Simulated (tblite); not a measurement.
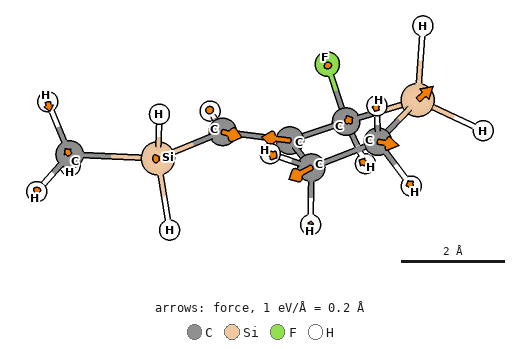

Starting geometry of C₆H₁₃FSi₂ with the computed forces as orange arrows. The picture is a ball-and-stick view, seen from a free direction.

Computed with GFN2-xTB geometry optimisation, gas phase in tblite. 

Is this structure relaxed? If not, where do the atoms go?

It isn't relaxed: the largest force vector, on C atoms, is 3.48 eV/Å. The final displacements have little in common with the starting forces (cosine between the two patterns 0.13). The largest move after the best rigid fit is that of an H atom, 0.88 Å. Largest moves by element: H 0.88 Å, C 0.38 Å, F 0.22 Å, Si 0.18 Å. Among the contacts that change: C–C 1.474 → 1.537 Å, C–Si 1.870 → 1.930 Å, C–C 1.442 → 1.500 Å, C–Si 1.857 → 1.907 Å. Among the angles between lasting bonds that change: Si–C–C 115.7° → 126.4°, Si–C–H 106.3° → 114.5°, C–C–H 117.1° → 109.1°. Among other motions, torsion angles change about C–Si by about 30°, C–C by about 30°, C–C by about 25°. The energy falls by 0.745 eV in 144 geometry steps. Cost: 2.5 s on 1 thread of Arm Neoverse N1 (shared host).
